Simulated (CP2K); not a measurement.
**A workflow on C2H9NPSi+ (SMILES C=NC[SiH2][PH3+])**

Wanted: a geometry optimisation (MNDOD), then molecular dynamics (MNDOD) of C2H9NPSi+. 

The calculation is run with CP2K 2026.2.

### Step 1. The structure to begin with

The species is C2H9NPSi+ (14 atoms), meant as a singlet with charge +1. SMILES: `C=NC[SiH2][PH3+]`. The shape is that of a GFN2-xTB optimisation. This is one conformer, not always the lowest. The run starts from this shape.

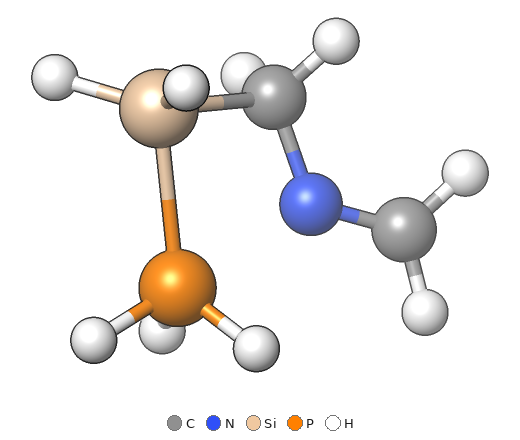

Viewed from a chosen angle; carbon grey, nitrogen blue, silicon light orange, phosphorus orange, hydrogen white.

### Step 2. A structure relaxation at MNDOD (run 1)

Contents of run.inp:

```
&GLOBAL
  PROJECT run
  RUN_TYPE GEO_OPT
  PRINT_LEVEL LOW
&END GLOBAL

&MOTION
  &GEO_OPT
    OPTIMIZER LBFGS
    MAX_ITER 100
    MAX_FORCE 4.5E-04
    RMS_FORCE 3.0E-04
  &END GEO_OPT
  &PRINT
    &TRAJECTORY
      &EACH
        GEO_OPT 1
      &END EACH
    &END TRAJECTORY
    &FORCES ON
      &EACH
        GEO_OPT 1
      &END EACH
    &END FORCES
    &RESTART OFF
    &END RESTART
    &RESTART_HISTORY OFF
    &END RESTART_HISTORY
  &END PRINT
&END MOTION

&FORCE_EVAL
  METHOD QUICKSTEP
  &DFT
    CHARGE 1
    MULTIPLICITY 1
    &QS
      METHOD MNDOD
      EPS_DEFAULT 1.0E-10
      &SE
        &COULOMB
          CUTOFF [angstrom] 50
          RC_RANGE [angstrom] 0
        &END COULOMB
        &EXCHANGE
          CUTOFF [angstrom] 50
          RC_RANGE [angstrom] 0
        &END EXCHANGE
      &END SE
    &END QS
    &POISSON
      PERIODIC NONE
      POISSON_SOLVER ANALYTIC
    &END POISSON
    &SCF
      SCF_GUESS ATOMIC
      EPS_SCF 1.0E-06
      MAX_SCF 100
      ADDED_MOS 2
      &DIAGONALIZATION
        ALGORITHM STANDARD
      &END DIAGONALIZATION
      &MIXING
        METHOD DIRECT_P_MIXING
        ALPHA 0.4
      &END MIXING
    &END SCF
    &PRINT
      &MOMENTS
        PERIODIC F
        REFERENCE COM
        MAX_MOMENT 1
      &END MOMENTS
      &MULLIKEN OFF
      &END MULLIKEN
      &HIRSHFELD OFF
      &END HIRSHFELD
    &END PRINT
  &END DFT
  &SUBSYS
    &CELL
      ABC [angstrom] 12.5 12.7 11.8
      PERIODIC NONE
    &END CELL
    &COORD
      C      6.022870     8.256055     7.408590
      N      6.029690     7.366265     6.522520
      C      4.843480     6.805565     5.931910
      Si     5.449290     5.047635     5.413690
      P      7.559890     5.902445     5.821790
      H      5.114620     8.707885     7.798310
      H      6.966970     8.605885     7.802810
      H      4.588870     7.396315     5.045710
      H      3.979680     6.848285     6.598750
      H      5.361140     4.711015     3.997190
      H      5.228040     3.992115     6.398400
      H      8.030230     6.962625     5.090750
      H      8.097760     6.103675     7.069300
      H      8.520320     4.965875     5.393190
    &END COORD
  &END SUBSYS
&END FORCE_EVAL
```

Started as:

```
$ OMP_NUM_THREADS=1 cp2k.psmp -i run.inp -o run.out
```

Output:

```text
CP2K| version string:                                       CP2K version 2026.2
[...]
 GLOBAL| Method name                                                        CP2K
[...]
 GLOBAL| Run type                                                        GEO_OPT
[...]
                             - Atoms:                                         14
[...]
                             - Spherical basis functions:                     39
[...]
 Number of electrons:                                                         30
[...]
     1 P_Mix/Diag. 0.40E+00    0.0     0.80769280       -20.8854013923 -2.09E+01
[...]
  *** SCF run converged in    20 steps ***
[...]
 ENERGY| Total FORCE_EVAL ( QS ) energy [hartree]            -29.521112107981033
[...]
 OPT| Step number                                                              1
[...]
 OPT| Total energy [hartree]                                      -29.5269158332
[...]
 OPT| Step number                                                             85
[...]
 OPT| Total energy [hartree]                                      -29.5452116446
[...]
 OPT| Step number                                                             86
[...]
 OPT| Total energy [hartree]                                      -29.5452147284
[...]
 ***                    GEOMETRY OPTIMIZATION COMPLETED                      ***
[...]
    10 DIIS/Diag.  0.19E-06    0.0     0.00000038       -29.5452147284 -4.25E-12
  *** SCF run converged in    10 steps ***
  Core-core repulsion energy [eV]:                           2264.34435790725956
  Core Hamiltonian energy [eV]:                             -1204.92131484971196
  Two-electron integral energy [eV]:                        -3726.77844431026642
  Electronic energy [eV]:                                   -3068.31053700484517
  Total energy [eV]:                                         -803.96617909758572
  Atomic reference energy [eV]:                               811.96897051798499
  Heat of formation [kcal/mol]:                               184.54876896059332
[...]
 SE_DIPOLE| Moment [Debye]         -1.42491988      -0.27849295      -0.23042974
 SE_DIPOLE| Derivative [a.u.]       0.00000000       0.00000000       0.00000000
 ENERGY| Total FORCE_EVAL ( QS ) energy [hartree]            -29.545214728352690
[...]
```

Wall time 2 s (1 thread of Arm Neoverse V2, shared host).

Step by step:

```csv
step,energy from the first frame kept (eV),largest force (eV/Å)
1,0.0000,2.6775
5,-0.2733,0.9171
9,-0.3801,0.6940
13,-0.4196,0.2493
17,-0.4522,0.2762
21,-0.4721,0.1672
25,-0.4833,0.4000
29,-0.4870,0.1481
33,-0.4894,0.0443
37,-0.4901,0.0275
41,-0.4904,0.0307
45,-0.4908,0.0334
49,-0.4914,0.0508
53,-0.4925,0.0831
57,-0.4931,0.0472
61,-0.4942,0.0305
65,-0.4949,0.0283
69,-0.4954,0.0215
73,-0.4959,0.0350
77,-0.4964,0.0270
81,-0.4973,0.0306
85,-0.4979,0.0311
87,-0.4979,0.0244
```

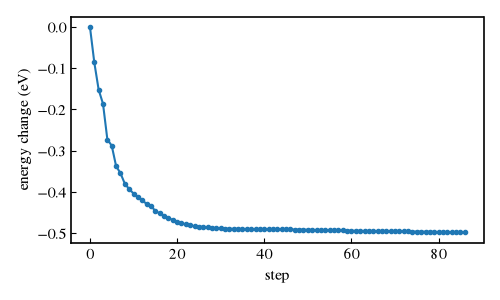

Energy along the run.

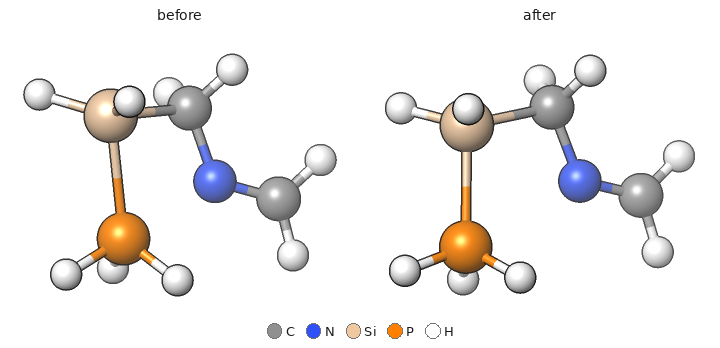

Before and after, at one scale.

After the run. Bond lengths: C1–N2 1.293 Å, N2–C3 1.471 Å, C3–Si4 1.890 Å, Si4–P5 2.257 Å, C1–H6 1.097 Å, C1–H7 1.098 Å, C3–H8 1.124 Å, C3–H9 1.124 Å, Si4–H10 1.408 Å, Si4–H11 1.408 Å, P5–H12 1.357 Å, P5–H13 1.357 Å, P5–H14 1.363 Å. Some angles: C1–N2–C3 123.2°, N2–C3–Si4 100.8°, C3–Si4–P5 100.9°, N2–C1–H6 126.7°, N2–C1–H7 118.4°, N2–C3–H8 112.4°, N2–C3–H9 113.0°, Si4–C3–H8 111.6°, Si4–C3–H9 112.3°, C3–Si4–H10 116.8°.

### Step 3. A short trajectory at MNDOD (NVT dynamics, thermostat CSVR) (run 2)

Contents of mol.inp:

```
&FORCE_EVAL
  METHOD QS
  &DFT
    CHARGE 1
    &QS
      METHOD MNDOD
      EPS_DEFAULT 1.0E-10
      &SE
        &COULOMB
          CUTOFF [angstrom] 50
          RC_RANGE [angstrom] 0
        &END COULOMB
        &EXCHANGE
          CUTOFF [angstrom] 50
          RC_RANGE [angstrom] 0
        &END EXCHANGE
      &END SE
    &END QS
    &POISSON
      PERIODIC NONE
      POISSON_SOLVER ANALYTIC
    &END POISSON
    &SCF
      SCF_GUESS ATOMIC
      EPS_SCF 1.0E-06
      MAX_SCF 100
      ADDED_MOS 2
      &DIAGONALIZATION
        ALGORITHM STANDARD
      &END DIAGONALIZATION
      &MIXING
        METHOD DIRECT_P_MIXING
        ALPHA 0.4
      &END MIXING
    &END SCF
    &PRINT
      &MOMENTS
        PERIODIC F
        REFERENCE COM
        MAX_MOMENT 1
      &END MOMENTS
      &MULLIKEN OFF
      &END MULLIKEN
      &HIRSHFELD OFF
      &END HIRSHFELD
    &END PRINT
  &END DFT
  &SUBSYS
    &CELL
      ABC 12.5 13.1 11.8
      PERIODIC NONE
    &END CELL
    &COORD
      C      5.874324     8.529106     7.395526
      N      5.948104     7.434108     6.712370
      C      4.771944     6.763529     6.137027
      Si     5.569990     5.211800     5.409658
      P      7.754188     5.636072     5.789794
      H      4.964637     9.095068     7.631540
      H      6.803312     8.962558     7.789998
      H      4.271791     7.383551     5.343578
      H      3.986354     6.520925     6.902804
      H      5.520274     5.069172     4.010001
      H      5.390163     4.004932     6.113094
      H      8.243189     6.757805     5.202798
      H      8.106411     5.656127     7.100313
      H      8.513646     4.634270     5.263104
    &END COORD
  &END SUBSYS
&END FORCE_EVAL

&MOTION
  &MD
    ENSEMBLE NVT
    STEPS 50
    TIMESTEP 0.25
    TEMPERATURE 100
    &THERMOSTAT
      TYPE CSVR
      REGION GLOBAL
      &CSVR
        TIMECON [fs] 50
      &END CSVR
    &END THERMOSTAT
  &END MD
  &PRINT
    &TRAJECTORY
      &EACH
        MD 1
      &END EACH
    &END TRAJECTORY
    &FORCES ON
      &EACH
        MD 1
      &END EACH
    &END FORCES
    &RESTART OFF
    &END RESTART
    &RESTART_HISTORY OFF
    &END RESTART_HISTORY
  &END PRINT
&END MOTION

&GLOBAL
  PROJECT_NAME mol
  RUN_TYPE MD
  PRINT_LEVEL LOW
  SEED 5153
&END GLOBAL
```

Started as:

```
$ OMP_NUM_THREADS=1 cp2k.psmp -i mol.inp -o mol.out
```

Output:

```text
CP2K| version string:                                       CP2K version 2026.2
[...]
 GLOBAL| Method name                                                        CP2K
[...]
 GLOBAL| Run type                                                             MD
[...]
                             - Atoms:                                         14
[...]
                             - Spherical basis functions:                     39
[...]
 Number of electrons:                                                         30
[...]
     1 P_Mix/Diag. 0.40E+00    0.0     0.84002307       -20.9919732469 -2.10E+01
[...]
  *** SCF run converged in    18 steps ***
[...]
 ENERGY| Total FORCE_EVAL ( QS ) energy [hartree]            -29.545214728345229
[...]
 MD| Step number                                                               1
[...]
     9 DIIS/Diag.  0.17E-06    0.0     0.00000047       -29.5424538089 -1.53E-12
  *** SCF run converged in     9 steps ***
  Core-core repulsion energy [eV]:                           2256.29015788098059
  Core Hamiltonian energy [eV]:                             -1204.23182342811288
  Two-electron integral energy [eV]:                        -3711.89877022404380
  Electronic energy [eV]:                                   -3060.18120854013478
  Total energy [eV]:                                         -803.89105065915408
  Atomic reference energy [eV]:                               811.96897051798499
  Heat of formation [kcal/mol]:                               186.28127204584646
[...]
 SE_DIPOLE| Moment [Debye]         -1.27658183      -0.33759804      -0.23544817
 SE_DIPOLE| Derivative [a.u.]      -0.00007417      -0.00009605       0.00003297
 ENERGY| Total FORCE_EVAL ( QS ) energy [hartree]            -29.542453808922090
[...]
 MD| Temperature [K]                              63.770405            61.102176
[...]
```

Wall time 1.2 s (1 thread of Arm Neoverse V2, shared host).

Steps, from the record of the run:

```
step  potential energy change (eV)  largest force (eV/Å)  temperature (K)
   0                        0.0000                0.0244              100
   3                        0.0080                0.5622               91
   6                        0.0280                1.0234               80
   9                        0.0506                1.3294               63
  12                        0.0666                1.4987               58
  15                        0.0731                1.6909               56
  18                        0.0728                1.7714               58
  21                        0.0723                1.7336               61
  24                        0.0776                1.5753               66
  27                        0.0889                1.3152               55
  30                        0.1005                1.0861               53
  33                        0.1060                0.9809               46
  36                        0.1030                1.1321               49
  39                        0.0947                1.1096               52
  42                        0.0857                0.9543               51
  45                        0.0788                1.0645               61
  48                        0.0755                1.3170               63
  50                        0.0751                1.4412               64
```

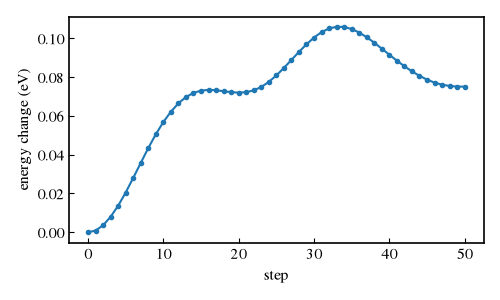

Energy along the run.

### Step 4. Outcome

| quantity | value |
| --- | --- |
| run 1, MNDOD: total energy at the end | -29.54521 Eh |
| run 1, MNDOD: heat of formation | 184.5 kcal/mol |
| run 2, MNDOD: potential energy of the last frame | -29.54245 Eh |

What this shows: The optimisation (run 1, MNDOD) took 86 steps. The run spans only 12 fs, so it is not equilibrated: the temperature averages 54 K over its second half, against 100 K at the start, as kinetic energy flows into the vibrations of a start near a minimum.
